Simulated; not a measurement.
# Tc of BaPdAu in the AlB2 type from its phonons, part 2 of 2

Aim: the phonon-mediated transition temperature of BaPdAu in the AlB2 type at ambient pressure, over a range of μ*. The cell shown first is a relaxed one, from steps not shown here.

DFT LDA, scalar-relativistic, plane waves, PAW; PAW set soft_1.

So far, log mean phonon energy ħω_log (meV): step 2 (resistivity: q 3×3×2, k 6×6×6, scattering 8×8×8) 6.73.

The structure was built from a prototype and need not be the compound's stable phase.

**3. Resistivity: scattering mesh 12×12×12**

The next rung changes the scattering mesh, which samples the Fermi surface.

The input, input.yaml:

```yaml
crystal:
  lattice:
    - [4.5647663413, 2.7984e-06, 0.0]
    - [-2.2823855941, 3.9532022147, 0.0]
    - [0.0, 0.0, 4.1808586364]
  atoms:
    - { symbol: Ba, position: [0.0, 0.0, 0.0] }
    - { symbol: Au, position: [0.3333333333, 0.6666666667, 0.5] }
    - { symbol: Pd, position: [0.6666666667, 0.3333333333, 0.5] }
kpoints:
  mp_grid: { grid: [6, 6, 6] }
hamiltonian:
  xc: lda
  pseudopotentials: { kind: paw, paw: { folder: soft_1 }, xc_functional: pbe }
scf:
  occupations: { method: methfessel_paxton, width: 0.2 }
output:
  eigenvalues: true
phonons:
  method: dfpt
  qmesh: [3, 3, 2]
  temperatures: { t_max: 1000, t_step: 50 }
  qpath:
    path:
      - [[0.0, 0.0, 0.0], [0.5, 0.0, 0.0], [0.33333333, 0.33333333, 0.0], [0.0, 0.0, 0.0], [0.0, 0.0, 0.5], [0.5, 0.0, 0.5], [0.33333333, 0.33333333, 0.5], [0.0, 0.0, 0.5]]
      - [[0.5, 0.0, 0.5], [0.5, 0.0, 0.0]]
      - [[0.33333333, 0.33333333, 0.5], [0.33333333, 0.33333333, 0.0]]
    npoints: 10
  electrical_resistivity:
    mesh: [12, 12, 12]
    temperatures: [20.0, 50.0, 77.0, 100.0, 150.0, 200.0, 300.0, 400.0, 600.0, 800.0]
  superconductivity: { mesh: [12, 12, 12] }
```

Started as:

```console
$ dft run input.yaml --threads 4 --pin off --max-ram 12288MiB --backend cpu --events-out ev --progress --plain --runs-dir out
```

Numbers of over 12 decimals in the logs are rounded to 6 here.

The program printed:

```text
[...]
Crystal: 3 atoms, lattice volume = 75.445 Å³
Basis set: ecut = 420 eV, 1471 PW (Γ), exchange–correlation on 64×64×60 points (8 copies of the dense FFT grid, shifted against one another)
Bands: 29, of which v1, the nominal top of the filled ones, is band 24 counted from 1 (23 counted from 0)
Symmetry: 12 space group operations
k-points: 28 of 216 (time reversal used)
[...]
SCF iter   1: F=—  HF=-25506.273573 eV  |F-HF|=—  |Δ(HF+E_count)|=         —  Δρ=2.76e-1  dr2=1.10e2  ethr=3.10e-3  ⟨swp⟩=8.5  Hψ=4121  notcnv=0
[...]
SCF iter  14: F=-25492.436551 eV  HF=-25492.436551 eV  |F-HF|=7.28e-12  |Δ(HF+E_count)|=  1.46e-11  S|Δr|=    0.00e0  Δρ=3.98e-8  dr2=1.77e-12  ethr=1.00e-12  ⟨swp⟩=12.2  Hψ=4465  notcnv=0
SCF 1 converged in 14 iterations: F = -25492.436551 eV  dr2 = 1.77e-12
[...]
NSCF: frozen V_eff on 28 k-points
[...]
SCF iter   1: F=—  HF=-25506.273573 eV  |F-HF|=—  |Δ(HF+E_count)|=         —  Δρ=2.76e-1  dr2=1.10e2  ethr=3.10e-3  ⟨swp⟩=8.5  Hψ=4121  notcnv=0
[...]
SCF iter  14: F=-25492.436551 eV  HF=-25492.436551 eV  |F-HF|=0.00e0  |Δ(HF+E_count)|=  1.46e-11  S|Δr|=    0.00e0  Δρ=3.99e-8  dr2=1.78e-12  ethr=1.00e-12  ⟨swp⟩=2.6  Hψ=1620  notcnv=0
SCF 2 converged in 14 iterations: F = -25492.436551 eV  dr2 = 1.78e-12
[...]
SCF converged after 14 iterations
[...]
Free energy (F): -25492.436551 eV
[...]
Internal energy: -25492.443750 eV  (E = F + TS)
E sigma→0 (E₀):  -25492.438351 eV
Entropy (-TS):   0.007199 eV (2.400 meV/atom)
Fermi energy:    12.894576 eV
[...]
--- Band table (eV; the first three rows and the last of 28) ---
  k-point 0: bands = [... 20 lower, 10.7032, 11.0028, 11.0028, 14.7149, 14.7149, 15.3332, 17.0015, 17.9468, ... 1 higher]
  k-point 1: bands = [... 20 lower, 10.8343, 11.0695, 11.0695, 14.8629, 15.1060, 15.1060, 16.6550, 18.0034, ... 1 higher]
  k-point 2: bands = [... 20 lower, 11.1295, 11.1470, 11.1470, 13.0286, 16.1378, 16.1378, 17.6666, 17.6666, ... 1 higher]
  k-point 27: bands = [... 20 lower, 11.3580, 11.3623, 11.5786, 12.2602, 14.1442, 14.5346, 15.3098, 18.6493, ... 1 higher]
[...]
ASR residual: 1.744e-5 → 0.000e0 eV/Å²; symmetrization residual: 9.188e-7 eV/Å²
  ASR residual per site (eV/Å²): 1.31e-5 1.74e-5 5.98e-6
  Γ frequencies (cm⁻¹): 0.00 0.00 0.00 76.85 79.19 79.19 100.31 167.76 167.76
--- Phonons (arbitrary-q DFPT): 6 irreducible q on the 3×3×2 mesh ---
[...]
interpolated dispersion: 93 rows × 9 modes
[...]
--- Electrical resistivity: potentials and phonons of a 3×3×2 supercell ---
[...]
at the Fermi level of each mesh (of a tensor a third of its trace):
[...]
12×12×12                     0.5696              4.0164    0.2764    0.2730           6.764
          6×6×6                     0.6236              3.7993    0.2910    0.2960           6.808
          3×3×3                     0.6224              3.5719    0.2700    0.2870           7.726
  resistivity on the deck's mesh, µΩ·cm:
[...]
20.00     5.3258e-1              no     2.6737e-1     2.6737e-1      1.0630e0       6.4565e-1         5.6122e-1
     50.00      3.1231e0              no      1.5955e0      1.5955e0      6.1783e0        3.2686e0          3.2317e0
     77.00      5.6520e0              no      3.0360e0      3.0360e0      1.0884e1        5.7760e0          5.8245e0
    100.00      7.7772e0              no      4.2786e0      4.2786e0      1.4774e1        7.8874e0          7.9929e0
    150.00      1.2289e1              no      6.9135e0      6.9135e0      2.3039e1        1.2394e1          1.2592e1
    200.00      1.6727e1              no      9.4822e0      9.4822e0      3.1218e1        1.6848e1          1.7118e1
    300.00      2.5570e1              no      1.4556e1      1.4556e1      4.7599e1        2.5742e1          2.6142e1
    400.00      3.4447e1              no      1.9623e1      1.9623e1      6.4095e1        3.4686e1          3.5204e1
    600.00      5.2364e1              no      2.9855e1      2.9855e1      9.7382e1        5.2795e1          5.3503e1
    800.00      7.0519e1              no      4.0332e1      4.0332e1      1.3089e2        7.1250e1          7.2057e1
[...]
Hall coefficient in a weak field at 20 K (a third of the trace): -1.912e-10 m³/C (as a tensor it moves by 21.2 % between the two finest meshes); by each state's relaxation time: -1.488e-10 m³/C; by a constant relaxation time: -3.667e-10 m³/C
[...]
vibrations of 18 cells: unjudged by the run; compare a larger repeat
[...]
--- Superconductivity: potentials and phonons of a 3×3×2 supercell ---
           mesh         λ    ħω_log (meV)  μ* declared at (meV)
       12×12×12    0.2764           6.764               10.008
          6×6×6    0.2910           6.808                9.923
          3×3×3    0.2700           7.726               10.924
  λ by the species' shares of the modes' patterns: Ba 0.0684, Au 0.1109, Pd 0.0972
[...]
0.08      0.046         0.046    none_found    none_found    none_found    none_found     none_found
      0.10      0.016         0.016    none_found    none_found    none_found    none_found     none_found
      0.12      0.004         0.004    none_found    none_found    none_found    none_found     none_found
      0.13      0.001         0.001    none_found    none_found    none_found    none_found     none_found
      0.14      0.000         0.000    none_found    none_found    none_found    none_found     none_found
      0.16      0.000         0.000    none_found    none_found    none_found    none_found     none_found
      0.20      0.000         0.000    none_found    none_found    none_found    none_found     none_found
  none_found: no transition down to 0.1 K
[...]
vibrations of 18 cells: unjudged by the run; compare a larger repeat
[...]
```

It took 15 min on 4 threads of Arm Neoverse V1, shared host; peak memory 6.3 GiB.

Numbers from this step:

```yaml
resistivity_at_300_k: 25.57 μΩ cm, mean of the axes
coupling_constant_lambda: 0.2764
density_of_states_at_the_fermi_level: 0.5696 states/eV a spin and cell
log_mean_phonon_energy_omega_log: 6.764 meV
transport_coupling_constant_lambda_tr: 0.2456, 0.2456, 0.3278 (xx, yy, zz)
drude_plasma_energy: 4.476, 4.476, 2.885 eV (xx, yy, zz)
resistivity_times_mean_free_path: 15.41, 15.41, 48.24 × 10⁻¹⁶ Ω m² (xx, yy, zz)
second_moment_phonon_energy_omega: 10.01 meV
```

An empty cell: under 1 mK by a formula, or no transition down to the floor of the Eliashberg search. Transition temperatures:

```
  μ*  McMillan Tc (K)  Allen–Dynes Tc (K)
0.08           0.0457              0.0462
 0.1           0.0157              0.0159
0.12          0.00373             0.00376
0.13          0.00148              0.0015
0.14                -                   -
0.16                -                   -
 0.2                -                   -
```

For the log mean phonon energy ħω_log, step 2 gave 6.73 meV; this run, with scattering mesh 12×12×12, gives 6.76 meV.

**4. Resistivity: q 3×3×2, k 9×9×6, scattering 12×12×12**

The next rung changes the k mesh of the density and its response.

input.yaml: that of step 3 with these lines changed.

```diff
@@ -10,3 +10,3 @@
 kpoints:
-  mp_grid: { grid: [6, 6, 6] }
+  mp_grid: { grid: [9, 9, 6] }
 hamiltonian:
```

The mesh is denser.

The program printed:

```text
[...]
Crystal: 3 atoms, lattice volume = 75.445 Å³
Basis set: ecut = 420 eV, 1471 PW (Γ), exchange–correlation on 64×64×60 points (8 copies of the dense FFT grid, shifted against one another)
Bands: 29, of which v1, the nominal top of the filled ones, is band 24 counted from 1 (23 counted from 0)
Symmetry: 12 space group operations
k-points: 48 of 486 (time reversal used)
[...]
SCF iter   1: F=—  HF=-25506.257494 eV  |F-HF|=—  |Δ(HF+E_count)|=         —  Δρ=2.77e-1  dr2=1.11e2  ethr=3.10e-3  ⟨swp⟩=8.4  Hψ=7110  notcnv=0
[...]
SCF iter  14: F=-25492.420323 eV  HF=-25492.420323 eV  |F-HF|=3.64e-12  |Δ(HF+E_count)|=    0.00e0  S|Δr|=    0.00e0  Δρ=4.46e-8  dr2=2.10e-12  ethr=1.00e-12  ⟨swp⟩=12.7  Hψ=7814  notcnv=0
SCF 1 converged in 14 iterations: F = -25492.420323 eV  dr2 = 2.10e-12
[...]
SCF iter   1: F=—  HF=-25506.257494 eV  |F-HF|=—  |Δ(HF+E_count)|=         —  Δρ=2.77e-1  dr2=1.11e2  ethr=3.10e-3  ⟨swp⟩=8.4  Hψ=7110  notcnv=0
[...]
SCF iter  14: F=-25492.420323 eV  HF=-25492.420323 eV  |F-HF|=7.28e-12  |Δ(HF+E_count)|=    0.00e0  S|Δr|=    0.00e0  Δρ=4.47e-8  dr2=2.11e-12  ethr=1.00e-12  ⟨swp⟩=2.4  Hψ=2755  notcnv=0
SCF 2 converged in 14 iterations: F = -25492.420323 eV  dr2 = 2.11e-12
[...]
SCF converged after 14 iterations
[...]
Free energy (F): -25492.420323 eV
[...]
Internal energy: -25492.418492 eV  (E = F + TS)
E sigma→0 (E₀):  -25492.419865 eV
Entropy (-TS):   -0.001831 eV (-0.610 meV/atom)
Fermi energy:    12.981746 eV
[...]
--- Band table (eV; the first three rows and the last of 48) ---
  k-point 0: bands = [... 20 lower, 10.7004, 10.9931, 10.9931, 14.7178, 14.7178, 15.3293, 17.0033, 17.9453, ... 1 higher]
  k-point 1: bands = [... 20 lower, 10.8312, 11.0593, 11.0593, 14.8644, 15.1085, 15.1085, 16.6508, 18.0041, ... 1 higher]
  k-point 2: bands = [... 20 lower, 11.1263, 11.1371, 11.1371, 13.0320, 16.1399, 16.1399, 17.6617, 17.6617, ... 1 higher]
  k-point 47: bands = [... 20 lower, 11.3445, 11.3481, 11.5753, 12.2391, 14.1526, 14.5421, 15.2983, 18.6550, ... 1 higher]
[...]
ASR residual: 1.990e-5 → 0.000e0 eV/Å²; symmetrization residual: 8.992e-7 eV/Å²
  ASR residual per site (eV/Å²): 1.44e-5 1.99e-5 7.19e-6
  Γ frequencies (cm⁻¹): 0.00 0.00 0.00 73.82 79.65 79.65 99.90 164.72 164.72
--- Phonons (arbitrary-q DFPT): 6 irreducible q on the 3×3×2 mesh ---
[...]
interpolated dispersion: 93 rows × 9 modes
[...]
--- Electrical resistivity: potentials and phonons of a 3×3×2 supercell ---
[...]
at the Fermi level of each mesh (of a tensor a third of its trace):
[...]
12×12×12                     0.5635              4.0216    0.2381    0.2547           7.148
          6×6×6                     0.6167              3.8054    0.2531    0.2748           7.116
          3×3×3                     0.6155              3.5821    0.2366    0.2645           8.039
  resistivity on the deck's mesh, µΩ·cm:
[...]
20.00     4.6518e-1              no     2.1772e-1     2.1772e-1     9.6009e-1       5.9158e-1         4.6730e-1
     50.00      2.8819e0              no      1.4205e0      1.4205e0      5.8048e0        3.0740e0          2.8759e0
     77.00      5.2647e0              no      2.7434e0      2.7434e0      1.0307e1        5.4479e0          5.2370e0
    100.00      7.2673e0              no      3.8857e0      3.8857e0      1.4031e1        7.4459e0          7.2130e0
    150.00      1.1513e1              no      6.3044e0      6.3044e0      2.1931e1        1.1709e1          1.1399e1
    200.00      1.5685e1              no      8.6590e0      8.6589e0      2.9738e1        1.5920e1          1.5515e1
    300.00      2.3990e1              no      1.3305e1      1.3305e1      4.5359e1        2.4325e1          2.3715e1
    400.00      3.2317e1              no      1.7940e1      1.7940e1      6.1071e1        3.2767e1          3.1942e1
    600.00      4.9094e1              no      2.7277e1      2.7277e1      9.2728e1        4.9823e1          4.8532e1
    800.00      6.6064e1              no      3.6811e1      3.6811e1      1.2457e2        6.7158e1          6.5334e1
[...]
vibrations of 18 cells: unjudged by the run; compare a larger repeat
[...]
--- Superconductivity: potentials and phonons of a 3×3×2 supercell ---
           mesh         λ    ħω_log (meV)  μ* declared at (meV)
       12×12×12    0.2381           7.148               10.270
          6×6×6    0.2531           7.116               10.156
          3×3×3    0.2366           8.039               11.088
  λ by the species' shares of the modes' patterns: Ba 0.0557, Au 0.0953, Pd 0.0870
[...]
0.08      0.010         0.010    none_found    none_found    none_found    none_found     none_found
      0.10      0.002         0.002    none_found    none_found    none_found    none_found     none_found
      0.12      0.000         0.000    none_found    none_found    none_found    none_found     none_found
      0.13      0.000         0.000    none_found    none_found    none_found    none_found     none_found
      0.14      0.000         0.000    none_found    none_found    none_found    none_found     none_found
      0.16      0.000         0.000    none_found    none_found    none_found    none_found     none_found
      0.20      0.000         0.000    none_found    none_found    none_found    none_found     none_found
  none_found: no transition down to 0.1 K
[...]
vibrations of 18 cells: unjudged by the run; compare a larger repeat
[...]
```

It took 21 min on 4 threads; peak memory 6.4 GiB.

Numbers from this step:

- zero point energy: 0.04899 eV/cell
- highest frequency, solved or plainly interpolated: 171.1 cm⁻¹
- Debye temperature (second moment): 183 K
- resistivity at 300 K: 23.99 μΩ cm, mean of the axes
- coupling constant λ: 0.2381
- density of states at the Fermi level: 0.5635 states/eV a spin and cell
- log mean phonon energy ħω_log: 7.148 meV
- transport coupling constant λ_tr: 0.2266, 0.2266, 0.3111 (xx, yy, zz)
- Drude plasma energy: 4.49, 4.49, 2.864 eV (xx, yy, zz)
- resistivity times mean free path: 15.44, 15.44, 49.02 × 10⁻¹⁶ Ω m² (xx, yy, zz)
- second-moment phonon energy ħω₂: 10.27 meV

An empty cell: under 1 mK by a formula, or no transition down to the floor of the Eliashberg search. Transition temperatures:

```
  μ*  McMillan Tc (K)  Allen–Dynes Tc (K)
0.08           0.0104              0.0105
 0.1          0.00202             0.00204
0.12                -                   -
0.13                -                   -
0.14                -                   -
0.16                -                   -
 0.2                -                   -
```

The Eliashberg function α²F has structure finer than the step of the table below, so its rows give means over 1 meV, whole bins alone (the curve runs from 0.083 to 21.1 meV). Peaks (meV: height): α²F 3.9: 0.110, 7.0: 0.118, 8.9: 0.114, 13.8: 0.0705, 18.1: 0.0914, 20.8: 0.477; α²F tr 7.0: 0.156, 19.1: 0.0776, 20.8: 0.588.

Table of Eliashberg function α²F by phonon energy; means over each step:

```
phonon energy (meV)      α²F   α²F tr
                  1   3.6e-4   1.1e-4
                  2  0.00165  0.00111
                  3   0.0287   0.0278
                  4   0.0946   0.0940
                  5   0.0656   0.0706
                  6   0.0491   0.0566
                  7   0.0832    0.117
                  8   0.0591   0.0832
                  9   0.0698   0.0680
                 10   0.0661   0.0665
                 11   0.0533   0.0577
                 12   0.0138   0.0181
                 13   0.0437   0.0446
                 14   0.0330   0.0189
                 15        0        0
                 16        0        0
                 17   2.8e-4   2.6e-4
                 18   0.0469   0.0377
                 19   0.0718   0.0642
                 20   0.0437   0.0268
```

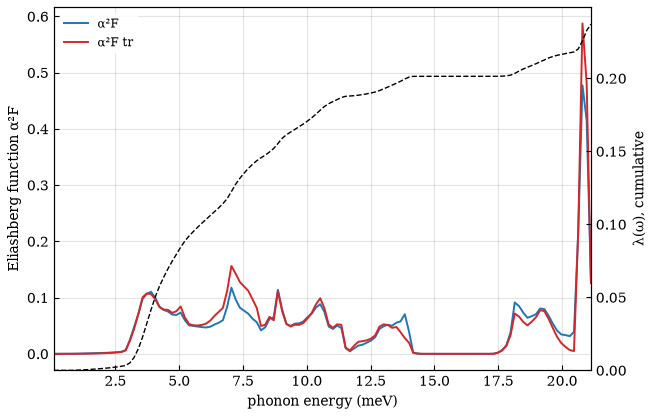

Eliashberg function α²F, plotted against phonon energy. The dashed line is the running λ.

The Eliashberg function α²F has structure finer than the step of the table below, so its rows give means over 2 meV, whole bins alone (the curve runs from 0.083 to 21.1 meV). Peaks (meV: height): α²F 3.9: 0.110, 7.0: 0.118, 8.9: 0.114, 20.8: 0.477; Ba 3.9: 0.0187, 8.9: 0.0709, 10.5: 0.0606, 13.8: 0.0612; Au 3.9: 0.0624, 20.8: 0.168; Pd 7.0: 0.0702, 18.1: 0.0719, 20.8: 0.305.

Table of Eliashberg function α²F by phonon energy; means over each step:

```
phonon energy (meV)      α²F       Ba       Au       Pd
                  2  0.00256   5.3e-4  0.00134   7.1e-4
                  4   0.0780   0.0120   0.0439   0.0221
                  6   0.0576  0.00933   0.0229   0.0254
                  8   0.0731   0.0138   0.0247   0.0346
                 10   0.0640   0.0424   0.0149  0.00673
                 12   0.0264   0.0189  0.00515  0.00241
                 14   0.0293   0.0212  0.00596  0.00213
                 16        0        0        0        0
                 18   0.0406  0.00112  0.00879   0.0307
                 20    0.120  0.00103   0.0408   0.0781
```

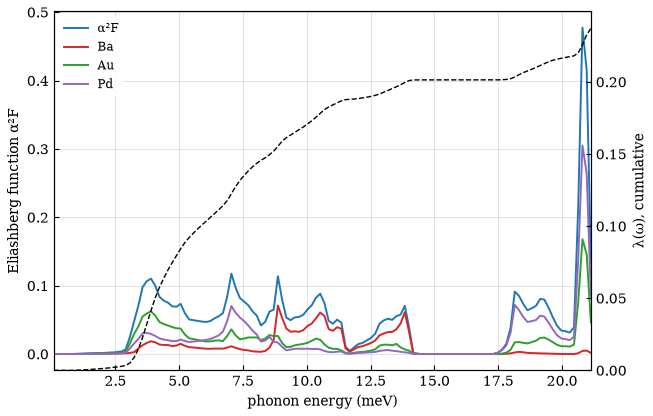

Eliashberg function α²F against phonon energy. The dashed line is the running λ.

Against step 3 (now k-mesh 9×9×6), the log mean phonon energy ħω_log goes from 6.76 to 7.15 meV (+6 %), the free energy moves by +5.4 meV an atom and the coupling constant λ goes from 0.276 to 0.238.

**5. Results**

- meshes: q 3×3×2, k 9×9×6, scattering 12×12×12
- coupling constant λ: 0.238
- log mean phonon energy ħω_log: 7.15 meV
- Allen–Dynes Tc at μ* = 0.1: 0.00204 K

What this shows: In the last run (LDA, q 3×3×2, k 9×9×6, scattering 12×12×12), with λ = 0.24 and ħω_log = 7.15 meV, Tc at μ* = 0.13 is under 1 mK by the formulas. In that run Allen and Dynes's formula gives no transition above 0.05 K at μ* = 0.10 or more. By the run's own test λ is not converged in the fine mesh: it moves by 6 % between the two finest, and by up to 13 % in the other runs. The run's transport test calls it not converged in the mesh; ρ(300 K) moves by 28 % in the component that moves most. Over the runs, λ takes the values 0.277, 0.276 and 0.238, in the order shown. No spin–orbit coupling, which matters for Au. The structure is a hand-built model. The compound is a prototype filled by a generator; whether it can be made, and whether it orders so, was not tested. μ* is a typed number, phonons are harmonic, and spin fluctuations are left out; with λ this near or under μ*(1 + 0.62 λ), the formulas give Tc only to its order of magnitude, or none.

[Logs are printed without paths, hosts, clocks, repeated set-up lines and the standing remarks that a program may print on its own settings, such as how far it seeks lower states.]

[Hosts, paths, dates, database ids (printed as entryN), source tags and the programs' standing remarks are cut or masked in the printed files.]
